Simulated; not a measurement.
**Single-point calculation of C$_{2}$HCl$_{2}$Si**

System: C$_{2}$HCl$_{2}$Si, multiplicity 2, SMILES C#C[Si](Cl)Cl.
Method: B3LYP/6-31G*, UKS.

The geometry comes from this level: PBE0-D4/def2-TZVP.

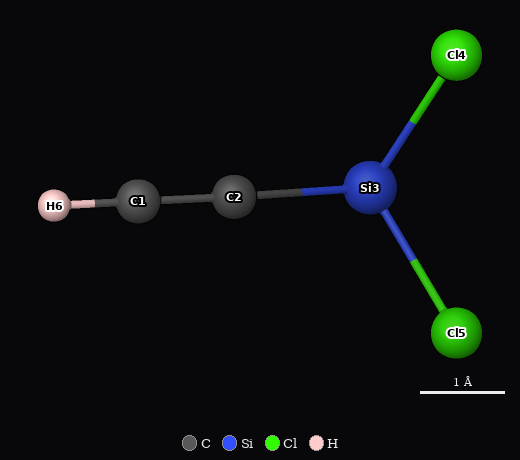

**Figure 1.** The structure as given in the input (ball-and-stick view, seen at a tilt; atoms are numbered from 1 in the order of the input). Bond lengths as drawn: Cl–Si 2.04 Å, C–C 1.21 Å, C–H 1.07 Å and C–Si 1.80 Å.

Input file:
```yaml
crystal:
  periodic: [false, false, false]
  atoms:
    - {symbol: C, position_ang: [1.324500, 0.483500, 1.111500]}
    - {symbol: C, position_ang: [0.521500, 0.095400, 0.297200]}
    - {symbol: Si, position_ang: [-0.504400, -0.583800, -1.021800]}
    - {symbol: Cl, position_ang: [-1.914000, -1.830600, -0.226100]}
    - {symbol: Cl, position_ang: [-1.406000, 0.937000, -2.046300]}
    - {symbol: H, position_ang: [2.020400, 0.834500, 1.839400]}
basis:
  gaussian: {orbitals: "6-31G*"}
magnetization: {spin_polarized: true, initial_magnetization: 1}
hamiltonian: {xc: {name: B3LYP}}
accuracy: high
output: {orbitals: {seedname: orbitals}}
```

Command:
```bash
dft run run.yaml --threads 1 --pin off --max-ram 3480MiB --events-out events.jsonl --progress --plain --runs-dir runs
```

What the program printed:
```
Functional definition: B3LYP
  name "B3LYP"
  parameter a0 = 0.2
  parameter ax = 0.72
  parameter ac = 0.81
  exchange = (1 - a0 - ax)*slater_x + ax*b88_x + a0*exact_x
  correlation = (1 - ac)*vwn_rpa_c + ac*lyp_c
1793 factors; integrals over basis functions are off by at most 4.2e-9 eV
mean field evaluation 1: about -35007.8340 eV, gradient 2.9e1 eV
mean field evaluation 2: about -34998.7795 eV, gradient 4.6e1 eV
mean field evaluation 4: about -35012.1674 eV, gradient 7.9e0 eV
mean field evaluation 8: about -35012.5571 eV, gradient 4.2e-1 eV
mean field evaluation 16: about -35012.5585 eV, gradient 9.6e-4 eV
mean field -35012.55851299 eV, -1286.6877929877 hartree, gradient 7.9e-8 eV, S^2 0.752582; 0 other end points of the search recorded, 0 dependent functions left out
reference -35012.55855151 eV, -1286.6877944033 hartree; 31, 30 occupied and 58, 59 virtual orbitals, 1793 factors
Total energy: -35012.55855151 eV, -1286.6877944033 hartree
```

Key numbers:

- outcome: converged
- total energy: −1286.687794 hartree
- basis functions: 89
- ⟨S²⟩: 0.753
- SCF solution under orbital rotations: stable
- HOMO (either spin): −6.36 eV
- LUMO (either spin): −3.49 eV
- hardware: 1 thread of Arm Neoverse V2, 24 GiB of memory available, shared host
- wall time: 17 s
- peak memory: 0.45 GiB
